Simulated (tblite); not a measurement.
**Energy and gradient calculation, with input and output: C$_{2}$H$_{4}$BrGaS**

The run: energy and gradient calculation of C$_{2}$H$_{4}$BrGaS, SMILES [Br][Ga]1[CH2]C[S]1. Method and program: IPEA1-xTB, U-SCC, GB solvent (tblite 0.8.0).

The geometry: force field.

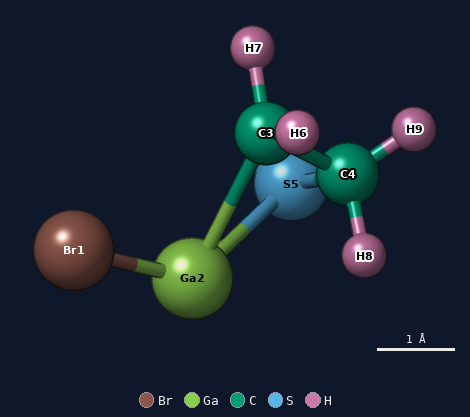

Fig. 1: The input geometry (ball-and-stick view, seen at a tilt; atoms are numbered from 1 in the order of the input). Sticks mark near contacts. Bond lengths as drawn: Br–Ga 2.01 Å, C–C 1.54 Å, C–Ga 2.31 Å, C–H 1.04 to 1.16 Å, C–S 1.82 Å and Ga–S 2.46 Å.

Results in brief:

- outcome: converged
- total energy: −16.000320 hartree
- largest force: 21.582 eV/Å
- dipole moment: 4.46 D
- hardware: 1 thread of Arm Neoverse V1, 24 GiB of memory available, shared host
- wall time: 0.7 s
- peak memory: 0.11 GiB

Notes:

Settings noted for this run: accuracy; damping; epsilon; guess; kernel; max_iter; solvent_model; spinpol. These settings are looser than, or depart from, a standard set-up, so the numbers are not reference values for this system.

The input (calc.py):
```python
# IPEA1-xTB energy and gradient with ASE
import json
import numpy as np
from ase.io.zmatrix import parse_zmatrix
from tblite.ase import TBLite
from ase.units import Debye

atoms = parse_zmatrix("""
Br
Ga 1 2.006949
C 2 2.314968 1 85.56826
C 3 1.53914 2 75.55757 1 177.28847
S 4 1.817925 3 108.60654 2 56.18747
H 3 1.105961 4 109.56277 5 175.75827
H 3 1.155696 6 105.96137 4 -114.34517
H 4 1.127349 3 105.74923 6 62.34053
H 4 1.03714 8 111.56223 3 121.36081
""")
start = atoms.get_positions()

atoms.calc = TBLite(
    method="IPEA1-xTB",
    charge=0,
    accuracy=30,
    max_iterations=100,
    mixer_damping=0.1,
    guess="eeqbc",
    spin_polarization=1.0,
    solvation=("gb", 80.2, "p16"),
    verbosity=0,
)
print(f"Energy: {atoms.get_potential_energy():.6f} eV")
print(f"Dipole: {np.linalg.norm(atoms.get_dipole_moment()) / Debye:.4f} D")
print("Charges:", np.round(atoms.get_charges(), 4))
print("Forces (eV/angstrom):")
for a, F in zip(atoms, atoms.get_forces()):
    print(f"{a.symbol:<2} {F[0]:11.6f} {F[1]:11.6f} {F[2]:11.6f}")
json.dump(dict(energy=atoms.get_potential_energy(), forces=atoms.get_forces().tolist(), dipole=atoms.get_dipole_moment().tolist(), charges=atoms.get_charges().tolist(),
               symbols=atoms.get_chemical_symbols(), start=start.tolist(), final=atoms.positions.tolist()), open("results.json", "w"))
```

Launch command:
```bash
python calc.py
```

What the program printed:
```
Energy: -435.390898 eV
Dipole: 4.4636 D
Charges: [ 0.0351  0.2595 -0.1513 -0.0113 -0.1944 -0.0041 -0.0054  0.0183  0.0537]
Forces (eV/angstrom):
Br  -21.509434   -1.768799    0.093537
Ga   20.072560    2.903585   -2.156636
C     1.382761   -0.082341   -1.000897
C    -1.495102   -1.292898    1.893475
S    -0.966368   -1.601150    0.792968
H     0.047325   -0.214807   -0.102965
H    -0.153263   -1.428514    1.335208
H     0.599104    1.228034   -0.702575
H     2.022417    2.256890   -0.152115
```
